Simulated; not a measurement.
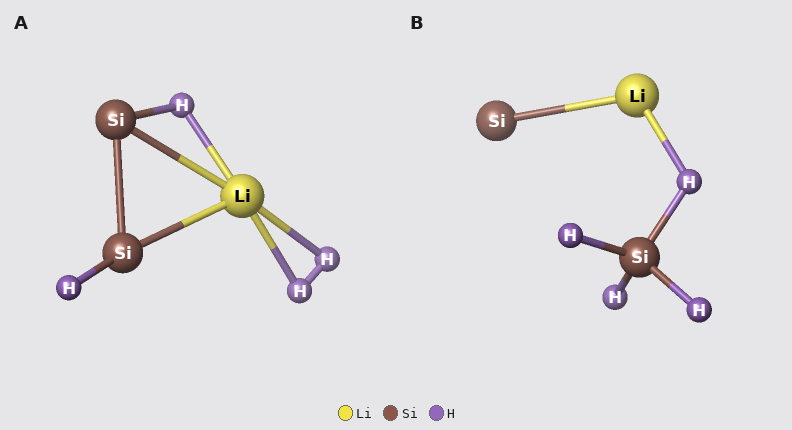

2 stationary structures of one formula. Charge 0, doublet. Geometries: PBE-D4/def2-SVP. Electronic energies: PBE-D4/def2-SVP, without zero-point energy. No frequency run is at hand to confirm each as a minimum. Each is one conformer, not always the lowest.

Rank them by energy, lowest first.

Answer. A is lowest (C1); B lies 1.018 eV above it.

The determinant isn't a pure spin state (⟨S²⟩ up to 1.60).

Run times: of two timed runs behind this (inputs of 7 atoms), the shorter took 1.7 min of wall time and the longer 2.5 min, on 2 threads of Arm Neoverse V2. The hosts were shared with other jobs. The program was a development build.
